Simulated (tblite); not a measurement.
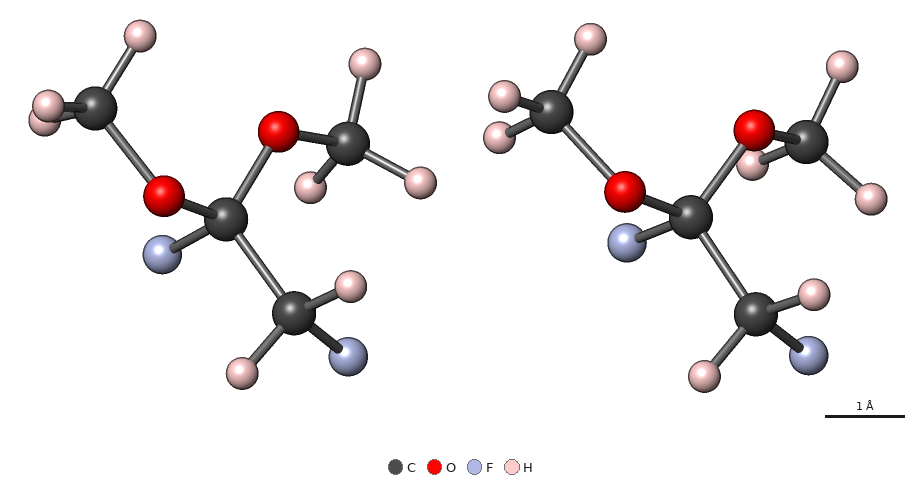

Two geometries of C₄H₈F₂O₂, drawn at one scale. One is the start of a relaxation, the other its converged end. Style: ball-and-stick. Shown at a tilt.

Method: tblite 0.8.0, GFN2-xTB geometry optimisation, gas phase. 

Question: Which one is relaxed?

Answer: The left one is the relaxed one. After 70 geometry steps the energy has fallen by 18.1 kJ/mol. The atom that moves furthest after the best rigid fit is an H atom (0.37 Å). Largest moves by element: H 0.37 Å, O 0.24 Å, F 0.18 Å, C 0.10 Å. Near-neighbour distances that change, for instance: C–O 1.424 → 1.360 Å, C–F 1.367 → 1.407 Å, C–O 1.406 → 1.424 Å, C–O 1.420 → 1.430 Å. Bond angles that change, for instance: O–C–C 112.7° → 116.6°, O–C–H 108.9° → 105.1°, C–O–C 112.1° → 115.6°.

Cost: the GFN2-xTB geometry optimisation behind this (16 atoms in its input) took 2.1 s (wall time) on one thread of AMD EPYC, with a peak memory of 0.18 GiB. The host was shared with other jobs, which can slow a run.
